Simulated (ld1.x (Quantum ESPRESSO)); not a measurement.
# Fe: generating and testing an ultrasoft potential

Do these settings give a usable potential? It is generated, then checked for transferability, scattering, ghosts and hardness.

Method: ld1.x (Quantum ESPRESSO) 7.5, PBE, scalar-relativistic.

### Step 1. Settings

Typed settings, in words:

| Property | Result |
| --- | --- |
| element | iron (Fe, Z = 26) |
| type | ultrasoft |
| frozen core | [Ne] 3s2 |
| valence charge | 14 |
| reference configuration | 3p6 3d6 4s2 4p0 |
| partial waves | 4s (bound): rcut 1.90, rcutus 2.65 bohr; 4s channel at -0.05 Ry: rcut 1.90, rcutus 2.65 bohr; 3p (bound): rcut 1.30, rcutus 1.65 bohr; 4p (bound, empty): rcut 1.30, rcutus 1.65 bohr; 3d (bound): rcut 0.80, rcutus 1.05 bohr; 3d channel at 0.6 Ry: rcut 0.80, rcutus 1.05 bohr |
| local potential | all-electron potential smoothed inside 2.10 bohr (lloc = -1) |
| core correction | a·sin(br)/r model core, default radius (core density twice the valence density) |
| augmentation charge | PSQ, inside the norm-conserving radii |

The nodes and maxima of the atom's own shells, from an earlier all-electron run, set the scale for the radii.

All-electron outer shells of the reference configuration (PBE, scalar-relativistic, ld1.x):

```
shell  level (eV)  outermost node (bohr)  outermost maximum (bohr)
   2p     -698.45                      –                      0.18
   3s      -94.02                   0.33                      0.70
   3p      -60.04                   0.30                      0.72
   3d       -7.50                      –                      0.71
   4s       -5.29                   1.00                      2.41
   4p       -1.33                   1.10                      3.33
```

### Step 2. Generating the potential

The input, Fe.in:

```
 &input
   title='Fe', zed=26., rel=1, dft='PBE', iswitch=3,
   config='[Ar] 3d6 4s2 4p0',
   nld=3, rlderiv=2.90, eminld=-6.0, emaxld=5.0, deld=0.02
 /
 &inputp
   pseudotype=3, tm=.true., lloc=-1, rcloc=2.10,
   nlcc=.true.,
   which_augfun='PSQ', rmatch_augfun_nc=.true.,
   file_pseudopw='Fe.UPF', file_wfcaegen='ae.wfc', file_wfcncgen='nc.wfc', file_beta='beta', file_chi='chi', file_wfcusgen='us.wfc'
 /
6
4S  1  0   2.00   0.00  1.90  2.65  0.0
4S  1  0   0.00  -0.05  1.90  2.65  0.0
3P  2  1   6.00   0.00  1.30  1.65  0.0
4P  3  1   0.00   0.00  1.30  1.65  0.0
3D  3  2   6.00   0.00  0.80  1.05  0.0
3D  3  2   0.00   0.60  0.80  1.05  0.0
 &test
   configts(1)='3p6 3d6 4s2 4p0'
 /
```

Command:

```bash
$ ld1.x < Fe.in > Fe.out
```

What the program wrote to Fe.out (without the banner and most projector matrices):

```text
     Program LD1 v.7.5
     --------------------------- All-electron run ----------------------------

     Fe
     scalar relativistic calculation

     atomic number is 26.00
     dft =PBE   lsd =0 sic =0 latt =0  beta=0.20 tr2=1.0E-14
     Exchange-correlation= PBE
                           (   1   4   3   4   0   0   0)
     mesh =1191 r(mesh) = 101.18024 a.u. xmin = -7.00 dx = 0.01250
     1 Ry =  13.60569312 eV, c = 137.03599908

     n l     nl                  e(Ry)          e(Ha)          e(eV)
     1 0     1S 1( 2.00)      -514.4115      -257.2057     -6998.9247
     2 0     2S 1( 2.00)       -60.2488       -30.1244      -819.7264
     2 1     2P 1( 6.00)       -51.3354       -25.6677      -698.4539
     3 0     3S 1( 2.00)        -6.9102        -3.4551       -94.0175
     3 1     3P 1( 6.00)        -4.4131        -2.2065       -60.0427
     3 2     3D 1( 6.00)        -0.5516        -0.2758        -7.5048
     4 0     4S 1( 2.00)        -0.3889        -0.1945        -5.2918
     4 1     4P 1( 0.00)        -0.0974        -0.0487        -1.3253

     final scf error:  5.6E-15 reached in  30 iterations

     Etot =   -2544.902313 Ry,   -1272.451157 Ha,  -34625.159902 eV

     Ekin =    2575.339029 Ry,    1287.669514 Ha,   35039.272513 eV
     Encl =   -6085.383349 Ry,   -3042.691675 Ha,  -82795.858387 eV
     Eh   =    1076.231767 Ry,     538.115884 Ha,   14642.879154 eV
     Exc  =    -111.089760 Ry,     -55.544880 Ha,   -1511.453182 eV

     normalization and overlap integrals

     s(1S/1S) =  1.000000  <r> =   0.0585  <r2> =    0.0046  r(max) =   0.0385
     s(2S/2S) =  1.000000  <r> =   0.2669  <r2> =    0.0841  r(max) =   0.2213
     s(2P/2P) =  1.000000  <r> =   0.2355  <r2> =    0.0682  r(max) =   0.1790
     s(3S/3S) =  1.000000  <r> =   0.8106  <r2> =    0.7587  r(max) =   0.6990
     s(3P/3P) =  1.000000  <r> =   0.8577  <r2> =    0.8683  r(max) =   0.7167
     s(3D/3D) =  1.000000  <r> =   1.1409  <r2> =    1.7649  r(max) =   0.7078
     s(4S/4S) =  1.000000  <r> =   2.9886  <r2> =   10.4166  r(max) =   2.4095
     s(4P/4P) =  1.000000  <r> =   4.4716  <r2> =   24.1571  r(max) =   3.3348

     ------------------------ End of All-electron run ------------------------

     --------------------- Generating US pseudopotential ---------------------

      Generating local potential from pseudized AE potential:
      Matching radius rcloc =   2.1000

      Local pseudo, rcloc= 2.100 Estimated cut-off energy=     5.53 Ry

      Computing core charge for nlcc:

       r > 0.40 : true rho core
       r < 0.40 : rho core = a sin(br)/r    a=  42.82  b=   6.50

      Integrated core pseudo-charge :   5.40
      Wfc-us  4S rcutus= 2.630  Estimated cut-off energy=     6.59 Ry
      Wfc-us  4S rcutus= 2.630  Estimated cut-off energy=     7.23 Ry
      Wfc-us  3P rcutus= 1.635  Estimated cut-off energy=    32.21 Ry
      Wfc-us  4P rcutus= 1.635  Estimated cut-off energy=    61.10 Ry
      Wfc-us  3D rcutus= 1.043  Estimated cut-off energy=   104.40 Ry
      Wfc-us  3D rcutus= 1.043  Estimated cut-off energy=   109.18 Ry

     Q pseudized with Bessel functions
     Expected ecutrho=     647.5396 due to l1=  2   l2=  2

     ------------------- End of pseudopotential generation -------------------

     [... the all-electron block is printed once more ...]


     Computing logarithmic derivative in   2.88831
     Computing logarithmic derivative in   2.88831
     Computing the partial wave expansion
     R is outside the sphere for l=    0 j= 0.00
     R is outside the sphere for l=    0 j= 0.00
     R is outside the sphere for l=    1 j= 0.00
     R is outside the sphere for l=    1 j= 0.00
     R is outside the sphere for l=    2 j= 0.00
     R is outside the sphere for l=    2 j= 0.00

     ---------------------- Testing the pseudopotential ----------------------

     Fe
     scalar relativistic calculation

     atomic number is 26.00   valence charge is 14.00
     dft =PBE   lsd =0 sic =0 latt =0  beta=0.20 tr2=1.0E-14
     mesh =1191 r(mesh) = 101.18024 xmin = -7.00 dx = 0.01250

     n l     nl             e AE (Ry)        e PS (Ry)    De AE-PS (Ry)
     2 1     3P   1( 6.00)       -4.41305       -4.41305       -0.00000
     3 2     3D   1( 6.00)       -0.55159       -0.55159        0.00000
     1 0     4S   1( 2.00)       -0.38894       -0.38894        0.00000
     3 1     4P   1( 0.00)       -0.09741       -0.09741       -0.00000

     eps = 4.7E-15  iter =  4

     Etot =   -2544.902313 Ry,   -1272.451157 Ha,  -34625.159902 eV
     Etotps =  -195.305578 Ry,     -97.652789 Ha,   -2657.267759 eV

     Ekin =      67.219715 Ry,      33.609857 Ha,     914.570812 eV
     Encl =    -335.185110 Ry,    -167.592555 Ha,   -4560.425752 eV
     Ehrt =     155.082097 Ry,      77.541049 Ha,    2109.999424 eV
     Ecxc =     -39.671924 Ry,     -19.835962 Ha,    -539.764026 eV
     (Ecc =     -14.213791 Ry,      -7.106896 Ha,    -193.388482 eV)
     Epseu=     -42.750355 Ry,     -21.375178 Ha,    -581.648217 eV

     ---------------------- End of pseudopotential test ----------------------
```

Run time: 1.2 s. Hardware: 1 thread of Neoverse-V1, shared host. (Generation and the later configuration tests together.)

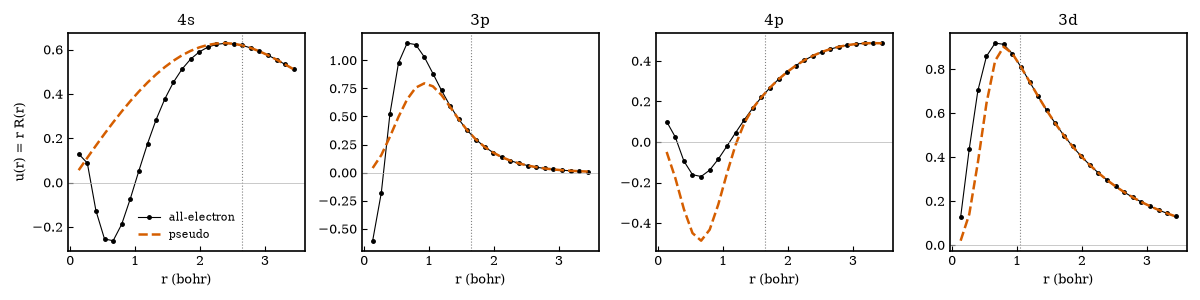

Bound waves of the atom and their pseudo partners (4s, 3p, 4p, 3d), with the matching radii dotted. The curves join 26 sampled radii, too few to resolve the innermost nodes.

### Step 3. Transferability test

The input, Fe.test.in:

```
 &input
   title='Fe', zed=26., rel=1, dft='PBE', iswitch=2,
   config='[Ar] 3d6 4s2 4p0'
 /
 &test
   file_pseudo='Fe.UPF', nconf=8,
   configts(1)='3p6 3d6 4s2 4p0',
   configts(2)='3p6 3d6 4s1 4p0',
   configts(3)='3p6 3d6 4s0 4p0',
   configts(4)='3p6 3d5 4s0 4p0',
   configts(5)='3p6 3d4 4s0 4p0',
   configts(6)='3p6 3d6 4s1 4p1',
   configts(7)='3p6 3d6 4s0 4p1',
   configts(8)='3p5 3d6 4s2 4p0'
 /
```

Command:

```bash
$ ld1.x < Fe.test.in > Fe.test.out
```

Fe.test.out, the pseudopotential blocks, each with the warnings that came before it:

```text
     ---------------------- Testing the pseudopotential ----------------------

     Fe
     scalar relativistic calculation

     atomic number is 26.00   valence charge is 14.00
     dft =PBE   lsd =0 sic =0 latt =0  beta=0.20 tr2=1.0E-14
     mesh =1191 r(mesh) = 101.18024 xmin = -7.00 dx = 0.01250

     n l     nl             e AE (Ry)        e PS (Ry)    De AE-PS (Ry)
     2 1     3P   1( 6.00)       -4.41305       -4.41305       -0.00000
     3 2     3D   1( 6.00)       -0.55159       -0.55159        0.00000
     1 0     4S   1( 2.00)       -0.38894       -0.38894        0.00000
     3 1     4P   1( 0.00)       -0.09741       -0.09741       -0.00000

     eps = 4.7E-15  iter =  4

     Etot =   -2544.902313 Ry,   -1272.451157 Ha,  -34625.159902 eV
     Etotps =  -195.305578 Ry,     -97.652789 Ha,   -2657.267759 eV

     Ekin =      67.219715 Ry,      33.609857 Ha,     914.570812 eV
     Encl =    -335.185110 Ry,    -167.592555 Ha,   -4560.425752 eV
     Ehrt =     155.082097 Ry,      77.541049 Ha,    2109.999424 eV
     Ecxc =     -39.671924 Ry,     -19.835962 Ha,    -539.764026 eV
     (Ecc =     -14.213791 Ry,      -7.106896 Ha,    -193.388482 eV)
     Epseu=     -42.750355 Ry,     -21.375178 Ha,    -581.648217 eV

     ---------------------- End of pseudopotential test ----------------------

     ---------------------- Testing the pseudopotential ----------------------

     Fe
     scalar relativistic calculation

     atomic number is 26.00   valence charge is 14.00
     dft =PBE   lsd =0 sic =0 latt =0  beta=0.20 tr2=1.0E-14
     mesh =1191 r(mesh) = 101.18024 xmin = -7.00 dx = 0.01250

     n l     nl             e AE (Ry)        e PS (Ry)    De AE-PS (Ry)
     2 1     3P   1( 6.00)       -5.04068       -5.03884       -0.00184
     3 2     3D   1( 6.00)       -1.17273       -1.17194       -0.00079
     1 0     4S   1( 1.00)       -0.90612       -0.90653        0.00041
     3 1     4P   1( 0.00)       -0.53939       -0.54003        0.00064

     eps = 3.1E-15  iter = 10

     Etot =   -2544.260749 Ry,   -1272.130374 Ha,  -34616.430970 eV
     Etotps =  -194.663793 Ry,     -97.331896 Ha,   -2648.535824 eV
     dEtot_ae =       0.641565 Ry
     dEtot_ps =       0.641785 Ry,   Delta E=      -0.000221 Ry

     Ekin =      67.586119 Ry,      33.793059 Ha,     919.555991 eV
     Encl =    -326.376390 Ry,    -163.188195 Ha,   -4440.577000 eV
     Ehrt =     146.720084 Ry,      73.360042 Ha,    1996.228432 eV
     Ecxc =     -39.316875 Ry,     -19.658437 Ha,    -534.933331 eV
     (Ecc =     -14.213791 Ry,      -7.106896 Ha,    -193.388482 eV)
     Epseu=     -43.276731 Ry,     -21.638365 Ha,    -588.809917 eV

     ---------------------- End of pseudopotential test ----------------------

     Warning: n=2, l=1 expected 0 nodes, found 1
     ---------------------- Testing the pseudopotential ----------------------

     Fe
     scalar relativistic calculation

     atomic number is 26.00   valence charge is 14.00
     dft =PBE   lsd =0 sic =0 latt =0  beta=0.20 tr2=1.0E-14
     mesh =1191 r(mesh) = 101.18024 xmin = -7.00 dx = 0.01250

     n l     nl             e AE (Ry)        e PS (Ry)    De AE-PS (Ry)
     2 1     3P   1( 6.00)       -5.77068       -5.76581       -0.00486
     3 2     3D   1( 6.00)       -1.89018       -1.88806       -0.00213
     1 0     4S   1( 0.00)       -1.48462       -1.48622        0.00160
     3 1     4P   1( 0.00)       -1.05088       -1.05388        0.00300

     eps = 9.0E-18  iter =  9

     Etot =   -2543.069838 Ry,   -1271.534919 Ha,  -34600.227810 eV
     Etotps =  -193.471864 Ry,     -96.735932 Ha,   -2632.318804 eV
     dEtot_ae =       1.832475 Ry
     dEtot_ps =       1.833714 Ry,   Delta E=      -0.001239 Ry

     Ekin =      68.028611 Ry,      34.014306 Ha,     925.576406 eV
     Encl =    -316.113342 Ry,    -158.056671 Ha,   -4300.941127 eV
     Ehrt =     137.666308 Ry,      68.833154 Ha,    1873.045538 eV
     Ecxc =     -38.949032 Ry,     -19.474516 Ha,    -529.928577 eV
     (Ecc =     -14.213791 Ry,      -7.106896 Ha,    -193.388482 eV)
     Epseu=     -44.104408 Ry,     -22.052204 Ha,    -600.071044 eV

     ---------------------- End of pseudopotential test ----------------------
```

5 tests gave no usable energy difference (3p6 3d5 4s0 4p0; 3p6 3d4 4s0 4p0; 3p6 3d6 4s1 4p1; 3p6 3d6 4s0 4p1; others); the test run stopped with "negative rho".

Excitation and ionisation energies from 3p6 3d6 4s2 4p0, with the error of the potential. A star marks tests that logged a warning.

```tsv
valence configuration	charge	ΔE all-electron (eV)	error AE − PS (meV)
3p6 3d6 4s1 4p0	+1	8.729	-3.0
3p6 3d6 4s0 4p0 *	+2	24.932	-17
```

### Step 4. Logarithmic derivatives

Taken from the files of the generation run. The phase is arctan(r·u′/u) with u = r·R, unwrapped, with energies in Ry. A pole is an energy at which the radial function vanishes at the test radius. The pseudo phase is shifted by a multiple of π to meet the all-electron one at the reference energy. Levels narrower than the energy grid can be missing from the poles. The last column is the largest difference on the grid between −1 and +1 Ry.

```tsv
channel	radius (bohr)	reference (Ry)	poles AE	poles PS	window around the reference with phases within 0.05 rad (Ry)	largest difference near zero (rad)
s	2.89	-0.39	0.85	0.85, 3.60	below 2.6	0.000
p	2.89	-0.10	-4.41, 1.72	-4.41, 1.72	the whole range	0.000
d	2.89	-0.55	-0.47, 3.27	-0.47, 3.28	the whole range	0.000
```

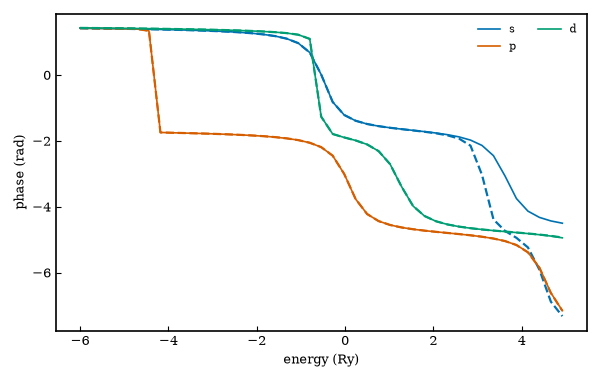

All-electron (solid) and pseudo (dashed) phases against energy.

### Step 5. Cutoff and ghost test in a Bessel basis

This step uses the generator's waves and projectors in a separate script. Basis: spherical Bessel functions vanishing at 20 bohr, q² up to the cutoff; potential fixed at the reference.

All-electron valence levels (Ry): 4s -0.3889, 3p -4.4131, 4p -0.0974, 3d -0.5516. The lowest levels of each channel (Ry) by cutoff; the last column sums, over occupied levels, occupation times the distance from the level at 400 Ry. A positive value at high cutoff is not a bound level.

| cutoff (Ry) | s #1 | p #1 | p #2 | d #1 | f #1 | Σ f·Δε (mRy) |
| --- | --- | --- | --- | --- | --- | --- |
| 8 | -0.3889 | -3.7162 | -0.0410 | 0.0569 | 0.1111 | 7832.4 |
| 21 | -0.3889 | -4.3920 | -0.0632 | 0.0546 | 0.1111 | 3764.1 |
| 45 | -0.3889 | -4.4127 | -0.0948 | -0.1920 | 0.1111 | 2159.8 |
| 70 | -0.3890 | -4.4130 | -0.0971 | -0.5168 | 0.1111 | 209.5 |
| 100 | -0.3890 | -4.4131 | -0.0974 | -0.5504 | 0.1111 | 7.6 |
| 120 | -0.3890 | -4.4131 | -0.0974 | -0.5506 | 0.1111 | 6.2 |
| 180 | -0.3890 | -4.4131 | -0.0974 | -0.5515 | 0.1111 | 0.6 |
| 230 | -0.3890 | -4.4131 | -0.0974 | -0.5516 | 0.1111 | 0.3 |
| 400 | -0.3890 | -4.4131 | -0.0974 | -0.5516 | 0.1111 | 0.0 |

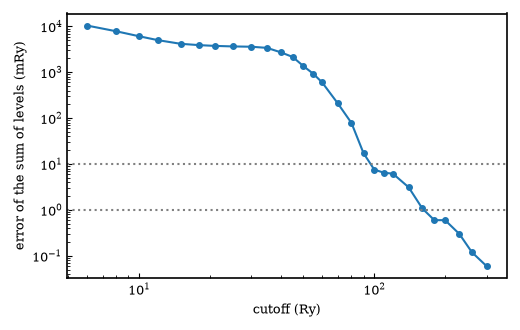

Occupation-weighted error of the valence levels against the cutoff; the dotted lines mark 10 and 1 mRy.

The sum stays within 10 mRy from 100 Ry and within 1 mRy from 180 Ry. The sum leaves out empty levels, which can need more. Ghost test: no level below the all-electron spectrum of its channel (s, p, d, f tested).

### Step 6. What came out

```
                                                quantity                                                                         value
               cutoffs for 10 and 1 mRy, occupied levels                                                             100 Ry and 180 Ry
                                            bound ghosts                                                                    none found
                            largest test error (AE − PS)  -17 meV, for 3p6 3d6 4s0 4p0 (this test logged a warning) (5 tests unsolved)
largest phase difference near zero energy, channels read                                                                     0.000 rad
         lowest eigenvalue of the overlap (Bessel basis)                                                                     0.087 (p)
               density cutoff estimated by the generator                                                                        648 Ry
```

What this shows: By total energies transferability is good where solved: the largest error is 17 meV on 24.9 eV, for 3p6 3d6 4s0 4p0. The test run broke off, so later configurations gave nothing; the verdict rests on few tests. The potential is hard: the looser tolerance needs 100 Ry. The slowest occupied level is 3d: taken alone it needs 140 Ry to come within 1 mRy, against 35 Ry for 3p. The Bessel-basis test finds no level below the valence levels. Near zero energy the phases of the channels with partial waves agree within 0.001 rad. All of this concerns the isolated atom, not yet a solid.
